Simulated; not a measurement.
# Screened interactions in MnBr2 (1T sheet), part 2 of 3

How strongly is the local Coulomb interaction screened in MnBr2 (1T sheet)?

Non-magnetic LDA, then constrained RPA, plane waves, PAW.

So far. Step 3 (Constrained RPA: Mn t2g, bands v3 to v1, 6×6×1 mesh …): On the Mn t2g shell, screening brings the on-site interaction from 17.0 eV down to U = 2.71 eV.

## 4. Constrained RPA: Mn d, bands v3 to c2, 6×6×1 mesh, medium accuracy

Level of this step: constrained RPA on LDA, plane waves, PAW.

Input file input.yaml:

```yaml
crystal:
  lattice:
    - [0.0, 2.458296, 2.458296]
    - [2.458296, -2.458296, 0.0]
    - [17.33064614, 17.33064614, -17.33064614]
  atoms:
    - { symbol: Mn, position: [0.0, 0.0, 0.3182933598] }
    - { symbol: Br, position: [0.3333333333, 0.6666666667, 0.3625912518] }
    - { symbol: Br, position: [0.6666666667, 0.3333333333, 0.2739954678] }
  periodic: [true, true, false]
kpoints:
  mp_grid: { grid: [12, 12, 1] }
hamiltonian:
  xc: lda
scf:
  occupations: { method: gaussian, width: 0.08 }
  n_extra_bands: 19
  max_iter: 150
  lower_state_search: "off"
output:
  crpa:
    kmesh: [6, 6, 1]
    target_bands: [v3, c2]
    projections: [{ species: Mn, l: d, shell: 3 }]
  local_orbitals:
    kmesh: [12, 12, 1]
    orbitals: [{ species: Mn, l: d, shell: 3 }]
    window: { bands: [v3, c2] }
    seedname: lo
```

Launch:

```bash
$ dft run input.yaml --threads 4 --pin off --max-ram 14745MiB --backend cpu --events-out ev --progress --plain --runs-dir out
```

Numbers of over 12 decimals in the logs are rounded to 6 here.

Log:

```text
[...]
Crystal: 3 atoms, lattice volume = 314.199 Å³
Basis set: ecut = 420 eV, 6131 PW (Γ)
Bands: 34, of which v1, the nominal top of the filled ones, is band 15 counted from 1 (14 counted from 0)
Symmetry: 12 space group operations
[...]
k-points: 19 of 144
[...]
SCF iter   1: F=—  HF=-9229.294219 eV  |F-HF|=—  |Δ(HF+E_count)|=         —  Δρ=1.08e-2  dr2=9.28e-2  ethr=1.77e-3  ⟨swp⟩=11.9  Hψ=5396  notcnv=0  defer=143
[...]
SCF iter   9: F=-9229.268532 eV  HF=-9229.268532 eV  |F-HF|=2.10e-9  |Δ(HF+E_count)|=   6.64e-7  Δρ=8.05e-6  dr2=7.67e-8  ethr=3.45e-10  ⟨swp⟩=19.1  Hψ=5903  notcnv=0
SCF 1 converged in 9 iterations: F = -9229.268532 eV  dr2 = 7.67e-8
[...]
cRPA screening: q 1/36
cRPA screening: q 2/36
cRPA screening: q 8/36 (q-point 3)
cRPA screening: q 14/36 (q-point 4)
cRPA screening: q 17/36 (q-point 8)
cRPA screening: q 23/36 (q-point 9)
cRPA screening: q 35/36 (q-point 15)
SCF converged after 9 iterations
Free energy (F): -9229.268532 eV
[...]
Internal energy: -9229.224227 eV  (E = F + TS)
E sigma→0 (E₀):  -9229.246379 eV
Entropy (-TS):   -0.044305 eV (-14.768 meV/atom)
Fermi energy:    -4.382332 eV
[...]
--- Band table (eV; the first three rows and the last of 19) ---
  k-point 0: bands = [... 11 lower, -6.9179, -5.1931, -5.1931, -4.7428, -2.8632, -2.8632, -1.1426, -0.4420, ... 15 higher]
  k-point 1: bands = [... 11 lower, -7.1087, -5.1362, -5.0296, -4.6491, -3.1517, -2.9329, -0.9136, -0.3315, ... 15 higher]
  k-point 2: bands = [... 11 lower, -7.5069, -5.1630, -4.7309, -4.4673, -3.5583, -3.0681, -0.4103, -0.0338, ... 15 higher]
  k-point 18: bands = [... 11 lower, -8.7761, -4.9085, -4.3724, -4.3724, -3.3825, -3.3825, 1.3049, 2.3124, ... 15 higher]
  the weakly bound empty levels are not read free of the cell's end (no_gap_told)
[...]
χ-basis size per q: N_G = 1113..1152
[...]
Site 0, 3D, 5 of 5 d orbitals (Wannier functions 1, 2, 3, 4, 5; wannier90's mr 1, 2, 3, 4, 5):
      screened: U = 4.4076 eV, U' = 3.5355 eV, J = 0.4272 eV
      screened d-shell averages: U_bar = F0 = 3.7099 eV, J_bar = 0.6017 eV
      screened, to within: U = 9.5e-3 eV, U' = 9.5e-3 eV, J = 7.8e-4 eV
      screened d-shell averages, to within: U_bar = 8.3e-3 eV, J_bar = 1.1e-3 eV
      bare: V = 16.9663 eV, V' = 15.7823 eV, J = 0.5447 eV
      bare d-shell averages: V_bar = F0 = 16.0191 eV, J_bar = 0.7815 eV
[...]
```

Wall time 3 min (4 threads of Arm Neoverse V2, shared host); peak memory 1.8 GiB; 11 min of CPU time.

Numbers from this step:

| Quantity | Value |
| --- | --- |
| U | 4.408 eV |
| U prime (inter-orbital) | 3.536 eV |
| J | 0.4272 eV |
| bare V | 16.97 eV |
| bare J | 0.5447 eV |
| stated bound on U | 0.009444 eV |
| U over bare V | 0.2598 |
| electrons in the window | 5.000 |
| head of the constrained inverse dielectric matrix | 0.6865 |
| least eigenvalue of the projection's overlap | 0.5974 |
| target functions | 5 |
| bands in the sums | 34 |
| r.m.s. miss of the model bands | 6.78e-4 eV |
| width of the target bands | 2.614 eV |
| weight of the projected orbitals in the window | 0.8113 |

On the Mn d shell, screening brings the on-site interaction from 17.0 eV down to U = 4.41 eV.

Kanamori averages over each shell's functions. Crpa shells, by row:

| site | element | shell | orbitals | U (eV) | U' (eV) | J (eV) | bare V (eV) | bare V' (eV) | bare J (eV) | bound on U (eV) |
| --- | --- | --- | --- | --- | --- | --- | --- | --- | --- | --- |
| 1 | Mn | 3D | 5 | 4.408 | 3.536 | 0.4272 | 16.97 | 15.78 | 0.5447 | 0.009444 |

Density-density elements U_iijj, eV. U matrix, by row:

| orbital | Mn1 dz2 | Mn1 dxz | Mn1 dyz | Mn1 dx2-y2 | Mn1 dxy |
| --- | --- | --- | --- | --- | --- |
| Mn1 dz2 | 4.029 | 3.636 | 3.636 | 3.137 | 3.322 |
| Mn1 dxz | 3.636 | 4.66 | 3.677 | 3.426 | 3.677 |
| Mn1 dyz | 3.636 | 3.677 | 4.66 | 3.426 | 3.677 |
| Mn1 dx2-y2 | 3.137 | 3.426 | 3.426 | 4.029 | 3.74 |
| Mn1 dxy | 3.322 | 3.677 | 3.677 | 3.74 | 4.66 |

Exchange elements U_ijji, eV. J matrix, by row:

| orbital | Mn1 dz2 | Mn1 dxz | Mn1 dyz | Mn1 dx2-y2 | Mn1 dxy |
| --- | --- | --- | --- | --- | --- |
| Mn1 dz2 | - | 0.336 | 0.336 | 0.446 | 0.496 |
| Mn1 dxz | 0.336 | - | 0.497 | 0.443 | 0.497 |
| Mn1 dyz | 0.336 | 0.497 | - | 0.443 | 0.497 |
| Mn1 dx2-y2 | 0.446 | 0.443 | 0.443 | - | 0.282 |
| Mn1 dxy | 0.496 | 0.497 | 0.497 | 0.282 | - |

Projected local orbitals of the target window. Electronic bands along the path, in eV, zero at the Fermi level; # counts the bands kept:

| point | #1 | #2 | #3 | #4 | #5 |
| --- | --- | --- | --- | --- | --- |
| Γ | -0.81 | -0.81 | -0.36 | 1.52 | 1.52 |
| M | -1.09 | -0.10 | -0.02 | 1.40 | 1.52 |
| K | -0.53 | 0.01 | 0.01 | 1.00 | 1.00 |
| Γ | -0.81 | -0.81 | -0.36 | 1.52 | 1.52 |

The same for Kohn-Sham, solved directly:

| point | #1 | #2 | #3 | #4 | #5 |
| --- | --- | --- | --- | --- | --- |
| Γ | -0.81 | -0.81 | -0.36 | 1.52 | 1.52 |
| M | -1.09 | -0.10 | -0.02 | 1.40 | 1.52 |
| K | -0.53 | 0.01 | 0.01 | 1.00 | 1.00 |
| Γ | -0.81 | -0.81 | -0.36 | 1.52 | 1.52 |

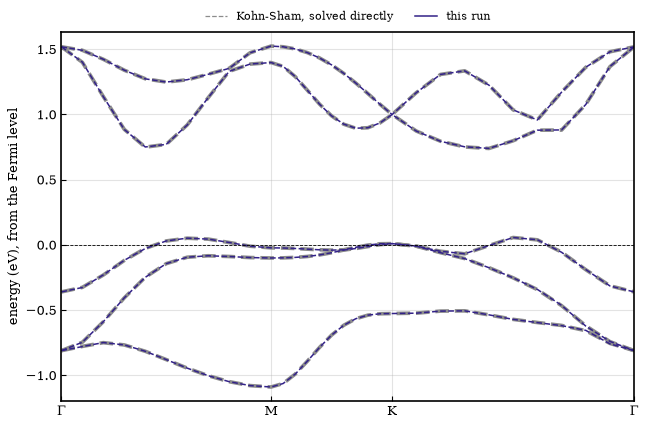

Electronic bands along the path; dashed: Kohn-Sham, solved directly.

Onsite levels, by row:

| orbital | level less Fermi level (eV) |
| --- | --- |
| Mn1 dz2 | 1.034 |
| Mn1 dxz | -0.2512 |
| Mn1 dyz | -0.2512 |
| Mn1 dx2-y2 | 1.034 |
| Mn1 dxy | -0.2512 |

Largest distinct elements between sites. Hoppings, by row:

| from | to | cell | distance (Å) | t (eV) |
| --- | --- | --- | --- | --- |
| Mn1 dz2 | Mn1 dxy | 0 -1 0 | 3.477 | 0.2043 |
| Mn1 dxz | Mn1 dxz | -1 -1 0 | 3.477 | -0.1818 |
| Mn1 dx2-y2 | Mn1 dyz | -1 0 0 | 3.477 | -0.177 |
| Mn1 dx2-y2 | Mn1 dx2-y2 | 0 -2 0 | 6.953 | 0.1128 |
| Mn1 dxz | Mn1 dz2 | 1 1 0 | 3.477 | 0.1022 |
| Mn1 dz2 | Mn1 dz2 | 2 2 0 | 6.953 | 0.0735 |
| Mn1 dx2-y2 | Mn1 dz2 | 2 2 0 | 6.953 | -0.0681 |
| Mn1 dxy | Mn1 dxy | 1 1 0 | 3.477 | 0.0575 |
| Mn1 dxy | Mn1 dz2 | 2 1 0 | 6.022 | 0.049 |
| Mn1 dyz | Mn1 dxz | 0 -1 0 | 3.477 | 0.0459 |
| Mn1 dz2 | Mn1 dz2 | 0 2 0 | 6.953 | -0.0444 |
| Mn1 dxz | Mn1 dxz | -2 -2 0 | 6.953 | -0.0424 |

## 5. Constrained RPA: Mn t2g + anion p, bands v9 to v1, 6×6×1 mesh, medium accuracy

input.yaml, the sections that differ from step 4:

```yaml
output:
  crpa:
    kmesh: [6, 6, 1]
    target_bands: [v9, v1]
    projections:
      - { species: Mn, l: d, shell: 3, orbitals: [dxz, dyz, dxy] }
      - { species: Br, l: p, shell: 4 }
  local_orbitals:
    kmesh: [12, 12, 1]
    orbitals:
      - { species: Mn, l: d, shell: 3, orbitals: [dxz, dyz, dxy] }
      - { species: Br, l: p, shell: 4 }
    window: { bands: [v9, v1] }
    seedname: lo
# crystal, kpoints, hamiltonian, scf: as in step 4
```

Log:

```text
[...]
Crystal: 3 atoms, lattice volume = 314.199 Å³
Basis set: ecut = 420 eV, 6131 PW (Γ)
Bands: 34, of which v1, the nominal top of the filled ones, is band 15 counted from 1 (14 counted from 0)
Symmetry: 12 space group operations
[...]
k-points: 19 of 144
[...]
SCF iter   1: F=—  HF=-9229.294219 eV  |F-HF|=—  |Δ(HF+E_count)|=         —  Δρ=1.08e-2  dr2=9.28e-2  ethr=1.77e-3  ⟨swp⟩=11.9  Hψ=5396  notcnv=0  defer=143
[...]
SCF iter   9: F=-9229.268532 eV  HF=-9229.268532 eV  |F-HF|=2.10e-9  |Δ(HF+E_count)|=   6.64e-7  Δρ=8.05e-6  dr2=7.67e-8  ethr=3.45e-10  ⟨swp⟩=19.1  Hψ=5903  notcnv=0
SCF 1 converged in 9 iterations: F = -9229.268532 eV  dr2 = 7.67e-8
[...]
cRPA screening: q 1/36
cRPA screening: q 2/36
cRPA screening: q 6/36 (q-point 3)
cRPA screening: q 10/36 (q-point 4)
cRPA screening: q 12/36 (q-point 8)
cRPA screening: q 14/36 (q-point 9)
cRPA screening: q 18/36 (q-point 10)
cRPA screening: q 22/36 (q-point 11)
cRPA screening: q 26/36 (q-point 12)
cRPA screening: q 28/36 (q-point 15)
cRPA screening: q 30/36 (q-point 16)
cRPA screening: q 34/36 (q-point 17)
cRPA screening: q 36/36 (q-point 22)
SCF converged after 9 iterations
Free energy (F): -9229.268532 eV
[...]
Internal energy: -9229.224227 eV  (E = F + TS)
E sigma→0 (E₀):  -9229.246379 eV
Entropy (-TS):   -0.044305 eV (-14.768 meV/atom)
Fermi energy:    -4.382332 eV
[...]
--- Band table (eV; the first three rows and the last of 19) ---
  k-point 0: bands = [... 11 lower, -6.9179, -5.1931, -5.1931, -4.7428, -2.8632, -2.8632, -1.1426, -0.4420, ... 15 higher]
  k-point 1: bands = [... 11 lower, -7.1087, -5.1362, -5.0296, -4.6491, -3.1517, -2.9329, -0.9136, -0.3315, ... 15 higher]
  k-point 2: bands = [... 11 lower, -7.5069, -5.1630, -4.7309, -4.4673, -3.5583, -3.0681, -0.4103, -0.0338, ... 15 higher]
  k-point 18: bands = [... 11 lower, -8.7761, -4.9085, -4.3724, -4.3724, -3.3825, -3.3825, 1.3049, 2.3124, ... 15 higher]
  the weakly bound empty levels are not read free of the cell's end (no_gap_told)
[...]
χ-basis size per q: N_G = 1113..1152
[...]
Each shell's averages of U are screened by what lies outside the whole window alone: parameters of one model of all the shells.
    Site 0, 3D, 3 of 5 d orbitals (Wannier functions 1, 2, 3; wannier90's mr 2, 3, 5):
      screened: U = 2.9572 eV, U' = 2.0268 eV, J = 0.4402 eV
      screened, to within: U = 4.1e-3 eV, U' = 4.1e-3 eV, J = 7.8e-4 eV
      bare: V = 18.6488 eV, V' = 17.3017 eV, J = 0.6627 eV
    Site 1, 4P, 3 of 3 p orbitals (Wannier functions 4, 5, 6; wannier90's mr 1, 2, 3):
      screened: U = 3.8661 eV, U' = 2.9505 eV, J = 0.3761 eV
      screened, to within: U = 7.4e-3 eV, U' = 7.4e-3 eV, J = 6.2e-4 eV
      bare: V = 11.9230 eV, V' = 10.3149 eV, J = 0.5991 eV
    Site 2, 4P, 3 of 3 p orbitals (Wannier functions 7, 8, 9; wannier90's mr 1, 2, 3):
      screened: U = 3.8661 eV, U' = 2.9505 eV, J = 0.3761 eV
      screened, to within: U = 7.4e-3 eV, U' = 7.4e-3 eV, J = 6.2e-4 eV
      bare: V = 11.9230 eV, V' = 10.3149 eV, J = 0.5991 eV
[...]
```

Elapsed: 6.5 min, on 4 threads; peak memory 2 GiB; 25 min of CPU time.

This step gave:

```
U                                                 : 2.957 eV
U prime (inter-orbital)                           : 2.027 eV
J                                                 : 0.4402 eV
bare V                                            : 18.65 eV
bare J                                            : 0.6627 eV
stated bound on U                                 : 0.004073 eV
U over bare V                                     : 0.1586
electrons in the window                           : 17
head of the constrained inverse dielectric matrix : 0.5467
least eigenvalue of the projection's overlap      : 0.5253
target functions                                  : 9
bands in the sums                                 : 30
r.m.s. miss of the model bands                    : 1.80e-4 eV
width of the target bands                         : 7.544 eV
weight of the projected orbitals in the window    : 0.9630
```

On the Mn t2g shell, screening brings the on-site interaction from 18.6 eV down to U = 2.96 eV.

Kanamori averages over each shell's functions. Crpa shells, by row:

| site | element | shell | orbitals | U (eV) | U' (eV) | J (eV) | bare V (eV) | bare V' (eV) | bare J (eV) | bound on U (eV) |
| --- | --- | --- | --- | --- | --- | --- | --- | --- | --- | --- |
| 1 | Mn | 3D | 3 | 2.957 | 2.027 | 0.4402 | 18.65 | 17.3 | 0.6627 | 0.004073 |
| 2 | Br | 4P | 3 | 3.866 | 2.95 | 0.3761 | 11.92 | 10.31 | 0.5991 | 0.007339 |
| 3 | Br | 4P | 3 | 3.866 | 2.95 | 0.3761 | 11.92 | 10.31 | 0.5991 | 0.007339 |

Density-density elements U_iijj, eV. U matrix, by row:

| orbital | Mn1 dxz | Mn1 dyz | Mn1 dxy | Br2 pz | Br2 px | Br2 py | Br3 pz | Br3 px | Br3 py |
| --- | --- | --- | --- | --- | --- | --- | --- | --- | --- |
| Mn1 dxz | 2.957 | 2.027 | 2.027 | 1.348 | 1.572 | 1.313 | 1.572 | 1.348 | 1.313 |
| Mn1 dyz | 2.027 | 2.957 | 2.027 | 1.224 | 1.359 | 1.224 | 1.572 | 1.313 | 1.348 |
| Mn1 dxy | 2.027 | 2.027 | 2.957 | 1.313 | 1.572 | 1.348 | 1.359 | 1.224 | 1.224 |
| Br2 pz | 1.348 | 1.224 | 1.313 | 3.866 | 2.95 | 2.95 | 1.233 | 1.268 | 1.171 |
| Br2 px | 1.572 | 1.359 | 1.572 | 2.95 | 3.866 | 2.95 | 1.268 | 1.233 | 1.171 |
| Br2 py | 1.313 | 1.224 | 1.348 | 2.95 | 2.95 | 3.866 | 1.171 | 1.171 | 1.116 |
| Br3 pz | 1.572 | 1.572 | 1.359 | 1.233 | 1.268 | 1.171 | 3.866 | 2.95 | 2.95 |
| Br3 px | 1.348 | 1.313 | 1.224 | 1.268 | 1.233 | 1.171 | 2.95 | 3.866 | 2.95 |
| Br3 py | 1.313 | 1.348 | 1.224 | 1.171 | 1.171 | 1.116 | 2.95 | 2.95 | 3.866 |

Exchange elements U_ijji, eV. J matrix, by row:

| orbital | Mn1 dxz | Mn1 dyz | Mn1 dxy | Br2 pz | Br2 px | Br2 py | Br3 pz | Br3 px | Br3 py |
| --- | --- | --- | --- | --- | --- | --- | --- | --- | --- |
| Mn1 dxz | - | 0.44 | 0.44 | 0.026 | 0.102 | 0.005 | 0.102 | 0.026 | 0.005 |
| Mn1 dyz | 0.44 | - | 0.44 | 0.003 | 0.06 | 0.003 | 0.102 | 0.005 | 0.026 |
| Mn1 dxy | 0.44 | 0.44 | - | 0.005 | 0.102 | 0.026 | 0.06 | 0.003 | 0.003 |
| Br2 pz | 0.026 | 0.003 | 0.005 | - | 0.376 | 0.376 | 0.008 | 0.017 | 0.003 |
| Br2 px | 0.102 | 0.06 | 0.102 | 0.376 | - | 0.376 | 0.017 | 0.008 | 0.003 |
| Br2 py | 0.005 | 0.003 | 0.026 | 0.376 | 0.376 | - | 0.003 | 0.003 | 0.001 |
| Br3 pz | 0.102 | 0.102 | 0.06 | 0.008 | 0.017 | 0.003 | - | 0.376 | 0.376 |
| Br3 px | 0.026 | 0.005 | 0.003 | 0.017 | 0.008 | 0.003 | 0.376 | - | 0.376 |
| Br3 py | 0.005 | 0.026 | 0.003 | 0.003 | 0.003 | 0.001 | 0.376 | 0.376 | - |

Projected local orbitals of the target window. Electronic bands along the path, in eV, zero at the Fermi level; # counts the bands kept:

| point | #6 | #7 | #8 | #9 |
| --- | --- | --- | --- | --- |
| Γ | -2.54 | -0.81 | -0.81 | -0.36 |
| M | -4.15 | -1.09 | -0.10 | -0.02 |
| K | -4.39 | -0.53 | 0.01 | 0.01 |
| Γ | -2.54 | -0.81 | -0.81 | -0.36 |

The same for Kohn-Sham, solved directly:

| point | #6 | #7 | #8 | #9 |
| --- | --- | --- | --- | --- |
| Γ | -2.54 | -0.81 | -0.81 | -0.36 |
| M | -4.15 | -1.09 | -0.10 | -0.02 |
| K | -4.39 | -0.53 | 0.01 | 0.01 |
| Γ | -2.54 | -0.81 | -0.81 | -0.36 |

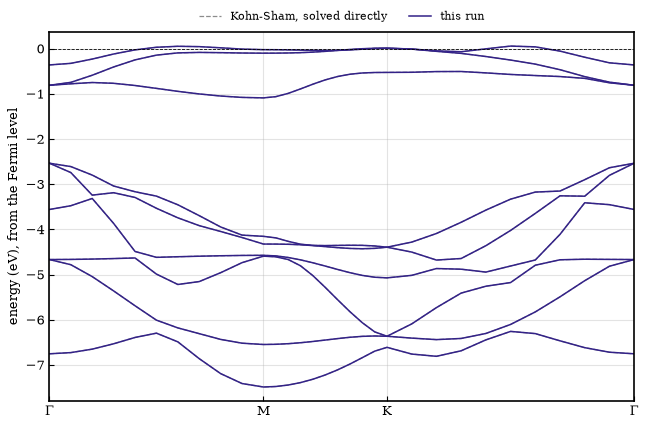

Electronic bands along the path; dashed: Kohn-Sham, solved directly.

(Continued in part 3 of 3.)

[Paths, hosts, dates, memory and timing lines, banners, echoed tables and standing remarks are left out of the program output.]

[Logs are printed without paths, hosts, clocks, repeated set-up lines and the standing remarks that a program may print on its own settings, such as how far it seeks lower states.]

[Runs of the session that timed out or met a known fault of the program may be left out.]

[Hosts, paths, dates, database ids (printed as entryN), source tags and the programs' standing remarks are cut or masked in the printed files.]
